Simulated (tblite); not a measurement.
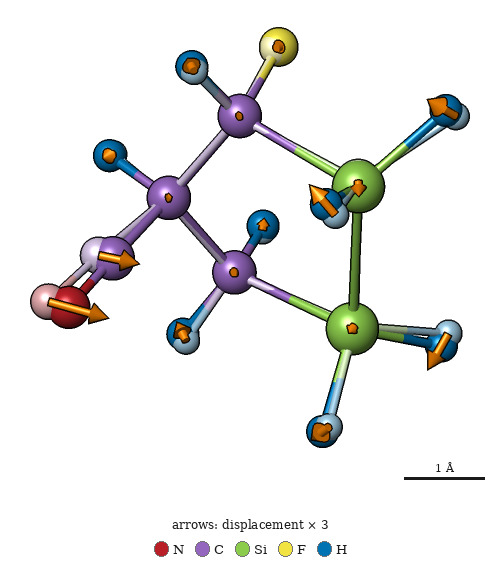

A relaxation of C4H8FNSi2. The starting structure is drawn faded, the final one solid; orange arrows show the displacements, magnified 3 times. The two geometries are superimposed by the best rigid fit.

Style: ball-and-stick. Shown from a free direction.

The calculation used GFN2-xTB geometry optimisation, gas phase in tblite 0.8.0. 

What did the optimiser do to the structure, and how much energy did it gain?

After 54 geometry steps the energy has fallen by 26.2 kJ/mol. The N atom moves most after the best rigid fit: 0.27 Å. By element the largest moves are N 0.27 Å, C 0.18 Å, H 0.18 Å, Si 0.08 Å, F 0.06 Å. Near-neighbour distances that change, for instance: C–Si 1.896 → 1.941 Å, C–F 1.359 → 1.390 Å, H–Si 1.494 → 1.465 Å, C–C 1.469 → 1.441 Å. Bond angles that change, for instance: C–Si–H 113.5° → 105.9°, Si–Si–H 114.1° → 121.5°, Si–Si–H 111.3° → 118.4°. Cost: 0.52 s on 1 thread of Intel(R) Xeon(R) Platinum 8488C, on a shared host.
